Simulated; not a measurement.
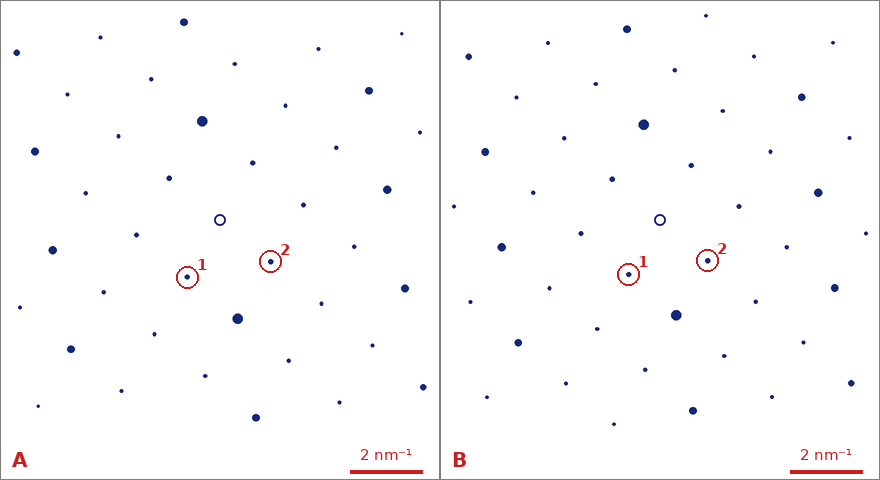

Kinematic electron diffraction patterns (200 kV, B = 0.5 Å², same scale) along [111] of the run's own cell, for the start and the end of one relaxation of KBa3 with DFT PBE, scalar-relativistic, plane waves, PAW. k mesh 12×12×12. The start is a generated model structure, and the relaxation ends in the nearest stationary point of its symmetry, not necessarily the ground state. Spot 1 is -1 0 1 and spot 2 is 0 -1 1 in both.

Start structure:

```
CELL_PARAMETERS angstrom
-2.99343 2.99343 6.68661
2.99343 -2.99343 6.68661
2.99343 2.99343 -6.68661
ATOMIC_POSITIONS crystal
K 0.00000 0.00000 0.00000
Ba 0.50000 0.50000 0.00000
Ba 0.25000 0.75000 0.50000
Ba 0.75000 0.25000 0.50000
```

Question: Which pattern belongs to the start structure, and which to the relaxed one?

Answer: A is the start: its cell gives d(1) = 5.464 Å, d(2) = 5.464 Å and an angle of 80.4°. B is the relaxed structure, with d(1) = 5.719 Å (+4.7 %), d(2) = 5.719 Å (+4.7 %) and 79.4°.

Question: What did the relaxation do to the structure and the energy?

Answer: The volume changed by +11.5 % to 66.79 Å³ an atom; the fractional coordinates hardly changed; the space group stayed I4/mmm (No. 139); the free energy fell by 21 meV an atom. Relaxed cell: a = 8.027 Å, b = 8.027 Å, c = 8.027 Å, α = 133.54°, β = 133.54°, γ = 67.81°.

Time and hardware: the PBE cell relaxation behind this (4 atoms in its input) needed 8 min of wall time on one thread of Arm Neoverse V1, with a peak memory of 1 GiB. The command was `dft run input.yaml --threads 1 --pin off --max-ram 2560MiB --backend cpu --events-out ev --progress --plain --runs-dir out`. The host was shared, so the time is rough. The program was a development build.
